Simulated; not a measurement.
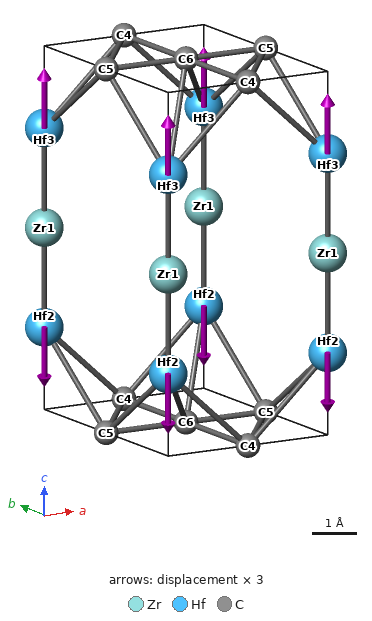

This is a relaxation of solid Hf2ZrC3 (a generated structure, set up in P6/mmm) (coarse preliminary run). The starting structure is drawn; purple arrows show the displacements (the part carried along by the change of the cell is left out), magnified 3 times.

Style: ball-and-stick. Shown: the cell of the calculation, from a free direction.

These are results of DFT PBE, scalar-relativistic, plane waves, PAW, not measurements.

The input:
```yaml
crystal:
  lattice:
    - [3.81548751, 0.0, 0.0]
    - [-1.90774375, 3.30430911, 0.0]
    - [0.0, 0.0, 9.10342025]
  atoms:
    - { symbol: Zr, position: [0.0, 0.0, 0.5] }
    - { symbol: Hf, position: [0.0, 0.0, 0.22594638] }
    - { symbol: Hf, position: [0.0, 0.0, 0.77405362] }
    - { symbol: C, position: [0.5, 0.0, 0.0] }
    - { symbol: C, position: [0.0, 0.5, 0.0] }
    - { symbol: C, position: [0.5, 0.5, 0.0] }
basis:
  ecutwfc: 420
kpoints:
  mp_grid: { grid: [6, 6, 2] }
hamiltonian:
  xc: pbe
scf:
  occupations: { method: gaussian, width: 0.1 }
  lower_state_search: "off"
output:
  forces: true
  stress: true
  eigenvalues: true
relax:
  adjacent_minimum: "off"
  f_tol: 0.04
  max_steps: 70
  cell: { stress_tol: 0.4 }
```

Run as
```bash
dft run input.yaml --threads 1 --pin off --max-ram 2560MiB --backend cpu --events-out ev --progress --plain --runs-dir out
```

Q: What happened in the run?

A: The largest moves relative to the cell, 0.50 Å, are those of Hf2 and Hf3. Hf3 goes along +c. Zr and C stay in place. The drawn cell changes as follows: a = b 3.815 → 3.481 Å (−8.8 %), c 9.103 → 9.042 Å (−0.7 %); the volume changes by −17.3 %. Some distances before and after: Hf2–Hf3 4.114 → 3.084 Å, Zr1–Hf2 2.495 → 2.979 Å, Hf2–C4 2.805 → 2.325 Å, Hf2–Hf2 3.815 → 3.481 Å. New bonds form, among them: Hf2–Hf3 (4.11 → 3.08 Å). The space group stays P6/mmm (No. 191). After 5 accepted moves (6 points after the start) the energy has fallen by 895 meV per atom. Largest force component: 5.7 eV/Å at the start, 0.025 eV/Å at the end. Pressure: −17.22 GPa at the start and −0.24 GPa at the end. The SCF was repeated once at an unchanged geometry on a basis and grid sized afresh for the cell, which shifted the energy by 1.5 meV per atom at most. Cost: 69 s on 1 thread of Intel(R) Xeon(R) Processor @ 2.50GHz (Skylake/Cascade Lake), with other jobs on the host, peak memory 0.46 GiB.
